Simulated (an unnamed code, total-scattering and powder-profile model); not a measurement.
**CuNiS2: G(r) from the structure**

Space group P-42m (no. 111), a = 5.0581 Å, c = 5.0291 Å.

| site | atom | x | y | z |
| --- | --- | --- | --- | --- |
| 1c | Cu | 0 | 0 | 1/2 |
| 1a | Cu | 0 | 0 | 0 |
| 2e | Ni | 0 | 1/2 | 0 |
| 4n | S | 0.2662 | 0.7338 | 0.2491 |

The structure is made up (other elements in a known structure type) and was relaxed with DFT (PBEsol) in that symmetry; it need not be stable.

Simulated PDF in the usual small-box form: Gaussian pair peaks weighted by bi bj/⟨b⟩² (atomic numbers for X-rays), the baseline −4πρ₀r, resolution damping and a Fourier cut at Qmax. Settings: X-ray weights (bi = Z), Uiso Cu 0.0041, Ni 0.0044, S 0.0056 Å², Qmax 18 Å⁻¹, Qdamp 0.06 Å⁻¹, Qbroad 0 Å⁻¹, δ₂ 1 Å², r up to 15.0 Å.

Q: Where are the maxima of G(r), and which pairs make the first ones?

| maximum (Å) | G (Å⁻²) | heaviest pairs near it |
| --- | --- | --- |
| 2.23 | 3.9 | Cu–S 2.282 Å, 4 per Cu on average; Ni–S 2.187 Å, 4 per Ni on average |
| 3.58 | 4.3 | Cu–Ni 3.566 Å, 4 per Cu on average; Ni–Ni 3.577 Å, 4 per Ni on average; S–S 3.458 to 3.691 Å, 8 per S on average |
| 4.17 | 5.0 | Cu–S 4.144 to 4.225 Å, 12 per Cu on average; Ni–S 4.092 to 4.290 Å, 12 per Ni on average |

Weights bi bj/⟨b⟩² an atom pair: Cu–Cu 1.70, Cu–Ni 1.64, Cu–S 0.94, Ni–Ni 1.58, Ni–S 0.90, S–S 0.52.

Further pairs under 3.3 Å, not among the heaviest above: Cu–Cu 2.515 Å, 2 per Cu; Cu–Ni 2.529 Å, 2 per Cu.

Maxima of clear prominence from the shortest distance on, r in Å (G in Å⁻²): 2.23 (3.9), 3.58 (4.3), 4.17 (5.0), 5.04 (1.2), 5.56 (5.5), 6.17 (4.1), 6.58 (1.7), 7.14 (1.6), 7.53 (8.4), 7.98 (0.8), 9.05 (3.9), 9.55 (6.2), 10.38 (1.3), 10.82 (2.1), 11.49 (5.5), 11.97 (-1.7), 12.48 (3.1), 12.91 (4.0), 13.62 (3.3), 14.44 (4.9).

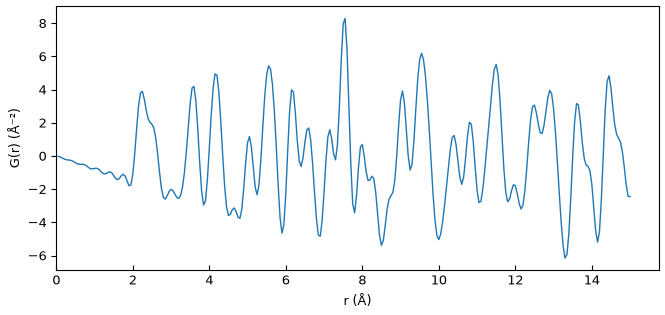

Partial contributions at the maxima (each with its share of the baseline):

```csv
r (Å),Cu-Cu,Cu-Ni,Cu-S,Ni-Ni,Ni-S,S-S
2.25,-0.3,-0.6,2.7,-0.2,2.4,-0.2
3.60,-0.3,2.8,-0.7,1.4,-0.6,1.5
4.15,-0.3,-0.7,3.9,-0.4,2.9,-0.4
5.05,1.5,-0.7,-0.8,1.4,-0.7,0.6
5.55,1.1,2.1,1.3,-0.4,1.9,-0.5
6.15,-0.4,3.0,-1.1,1.4,-1.0,2.1
6.60,-0.6,-1.0,2.0,-0.4,2.2,-0.6
7.15,2.1,-0.8,-1.2,1.8,-1.1,0.7
7.55,1.5,2.9,2.9,-0.4,2.0,-0.7
8.00,-0.5,1.8,-1.2,0.9,-1.1,0.7
9.05,0.5,0.9,2.0,-0.6,1.8,-0.8
9.55,-0.6,1.8,1.8,0.9,1.0,1.3
```

Measured cost: 71 s on 4 threads of Arm Neoverse V2, shared host (unnamed code, cell relaxation, PBEsol, spin-polarised, CuNiS2, 8 atoms, k-mesh 5×5×5, cutoff 420 eV).

[Logs are printed without paths, hosts, clocks, repeated set-up lines and the standing remarks that a program may print on its own settings, such as how far it seeks lower states.]

[A formula made up here can match a known compound.]
